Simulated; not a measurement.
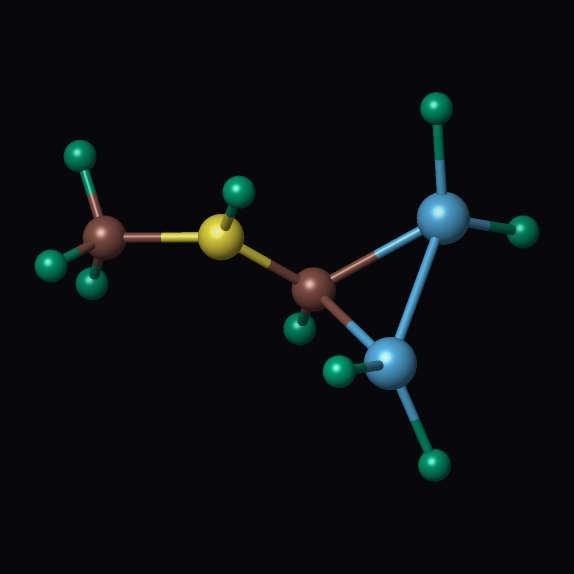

Ball-and-stick drawing of a structure. Every bond is drawn as one stick, whatever its order. Colours: carbon brown, boron yellow, silicon blue, hydrogen teal.

**Count the atoms of each element.**

C₂H₉BSi₂, 14 atoms: 2 carbon, 9 hydrogen, 1 boron and 2 silicon.

**Count the bonded pairs by element.**

4 C–H, 4 Si–H, 2 C–B, 2 C–Si, 1 Si–Si, 1 B–H.

The parts below concern this one geometry. Atoms keep their numbers from picture to picture. Computed geometry: PBE0-D4/def2-TZVP optimisation.

### Charges

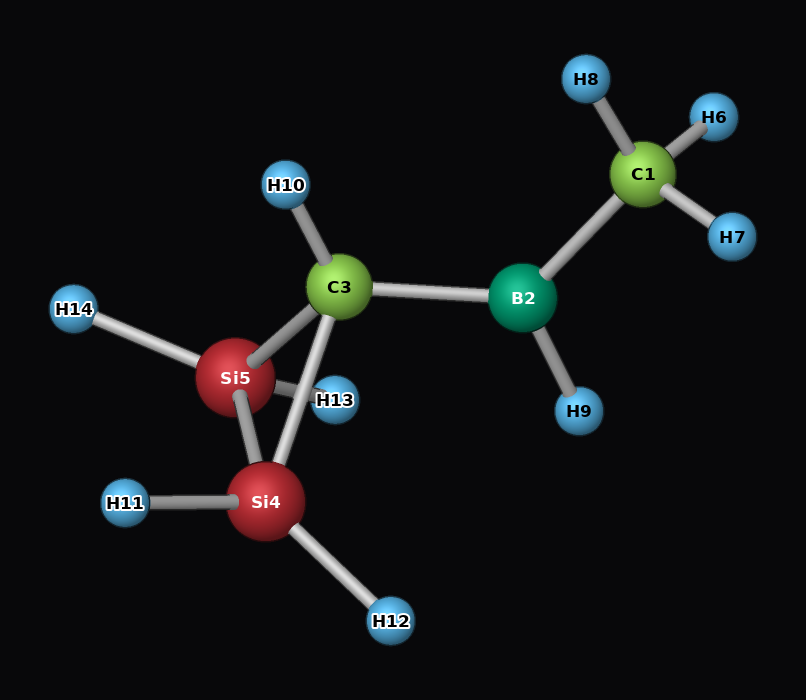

The questions are on Mulliken charges. Properties computed with RKS PBE0-D4/def2-TZVP.

**Which atom carries the highest charge (most positive or least negative)?**

H6, H7 (0.14 e).

**And the lowest?**

C1 (−0.44 e).

Give the Mulliken charges atom by atom.

```tsv
atom	value (e)
C1	−0.44
B2	0.03
C3	−0.32
Si4	0.08
Si5	0.10
H6	0.14
H7	0.14
H8	0.12
H9	0.01
H10	0.12
H11	0.00
H12	0.01
H13	0.01
H14	0.00
```

### Levels of theory compared

Program: an electronic-structure code.

At this fixed geometry, give HOMO energy (eV), dipole (D) at these levels: B3LYP-D4/def2-TZVPP; PBE-D4/def2-TZVPP; r2SCAN-D4/def2-TZVPP; ωB97M-V/def2-TZVPP.

```csv
level,HOMO energy (eV),dipole (D)
B3LYP-D4/def2-TZVPP,−6.59,0.54
PBE-D4/def2-TZVPP,−5.79,0.58
r2SCAN-D4/def2-TZVPP,−5.98,0.57
ωB97M-V/def2-TZVPP,−8.81,0.55
```

### Vibrations

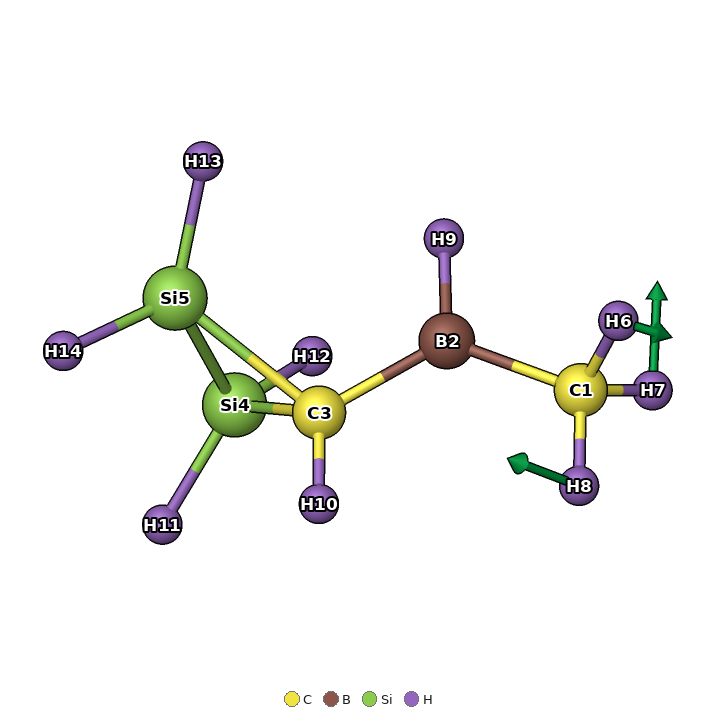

The arrows show one normal mode. Harmonic vibrations computed with RKS PBE0-D4/def2-TZVP at a stationary point of the same level.

**Describe the motion.**

Mostly H–C–H bending.

**At what wavenumber does it lie?**

1456 cm⁻¹; it is mode 27 of 36 counted from the lowest.

Mulliken values depend strongly on the basis set and can even reverse the polarity of a bond.

Wall time of the runs with 14 atoms in the input: PBE-D4/def2-TZVPP single point, 3.2 s; B3LYP-D4/def2-TZVPP single point, 6.5 s; r2SCAN-D4/def2-TZVPP single point, 6.5 s; wB97M-V/def2-TZVPP single point, 15 s; PBE0-D4/def2-TZVP relaxation, 64 s; PBE0-D4/def2-TZVP vibrational analysis, 3.6 min. They ran on 4 threads of Arm Neoverse V2. This isn't a like-for-like benchmark. The hosts were shared, and the program was a development build.
